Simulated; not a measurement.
**As4 (arsenic tetramer) at HF/cc-pVDZ**

What is the electronic atomisation energy of As4 (arsenic tetramer) at HF/cc-pVDZ? 

The calculation is run with an electronic-structure code.

24 further runs of the same task are left out: 7 that didn't finish, 17 set aside as unsound or not needed. Runs told in other sessions of the task aren't counted.

**1. The system as given**

The species is As4 (4 atoms), meant as a singlet with charge 0. SMILES: `[As]12[As]3[As]1[As]23`. The shape is that of a PBE0-D4/def2-TZVP optimisation.

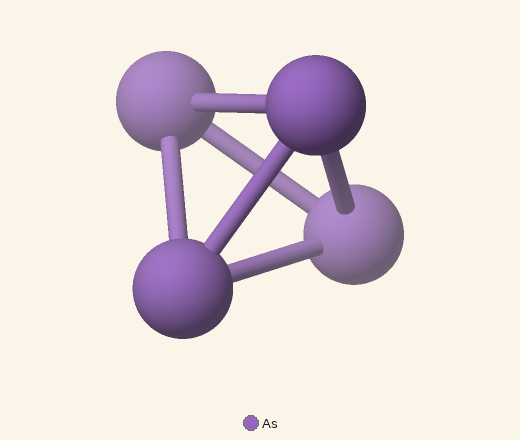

The structure, seen from a chosen angle (arsenic purple).

**2. A single-point energy at HF/cc-pVDZ**

Contents of run.yaml:

```yaml
crystal:
  periodic: [false, false, false]
  atoms:
    - {symbol: As, position_ang: [0.408230, -1.037610, 0.980150]}
    - {symbol: As, position_ang: [-0.244980, 1.281220, 0.708840]}
    - {symbol: As, position_ang: [-1.243230, -0.430680, -0.687660]}
    - {symbol: As, position_ang: [1.079970, 0.187070, -1.001320]}
basis:
  gaussian:
    orbitals: cc-pVDZ
hamiltonian:
  xc: hf
accuracy: high
output: {orbitals: {seedname: orbitals}}
```

Started as:

```sh
$ dft run run.yaml --threads 1 --pin off --max-ram 3480MiB --events-out events.jsonl --progress --plain --runs-dir runs
```

Log:

```text
Warning: RAYON_NUM_THREADS=1 ignored (pool sized by the plan → 1); use --threads N
Functional definition: HF
  name "HF"
  exchange = exact_x
  correlation = 0
2312 factors; integrals over basis functions are off by at most 4.5e-9 eV
mean field evaluation 1: about -243180.6314 eV, gradient 9.1e0 eV
mean field evaluation 2: about -243181.0855 eV, gradient 1.0e1 eV
mean field evaluation 4: about -243181.6730 eV, gradient 1.6e0 eV
mean field evaluation 8: about -243181.7074 eV, gradient 1.1e-1 eV
mean field evaluation 16: about -243181.7076 eV, gradient 2.2e-8 eV
mean field -243181.70760109 eV, -8936.7629198584 hartree, gradient 2.2e-8 eV, S^2 0.000000; 0 other end points of the search recorded, 0 dependent functions left out
reference -243181.70760109 eV, -8936.7629198584 hartree; 66, 66 occupied and 42, 42 virtual orbitals, 2312 factors
Total energy: -243181.70760109 eV, -8936.7629198584 hartree
```

It took 7.2 s on 1 thread of Intel Xeon Platinum 8559C (Emerald Rapids), shared host; peak memory 0.55 GiB.

**3. The As atom, same level**

Contents of in.yaml:

```yaml
crystal:
  periodic: [false, false, false]
  atoms:
    - {symbol: As, position_ang: [0.000000, 0.000000, 0.000000]}
basis:
  gaussian:
    orbitals: cc-pVDZ
magnetization:
  spin_polarized: true
  initial_magnetization: 3
hamiltonian:
  xc: hf
accuracy: high
```

Run the same way, it converges to -2234.16688 Eh (log not shown).

**4. Summary of results**

Level: HF/cc-pVDZ.

```
                     quantity           value
       molecule: total energy  -8936.76292 Eh
        molecule: HOMO energy        -8.92 eV
        molecule: LUMO energy         2.10 eV
      molecule: HOMO–LUMO gap        11.02 eV
        As atom: total energy  -2234.16688 Eh
                As atom: ⟨S²⟩           3.751
electronic atomisation energy        2.596 eV
```

Taking the molecule apart into free atoms costs 2.60 eV (60 kcal/mol), before zero-point energy and without spin-orbit coupling. Hartree–Fock lacks the correlation of the bonding pairs, which as a rule makes this value much too low; in minimal bases other errors can mask that.
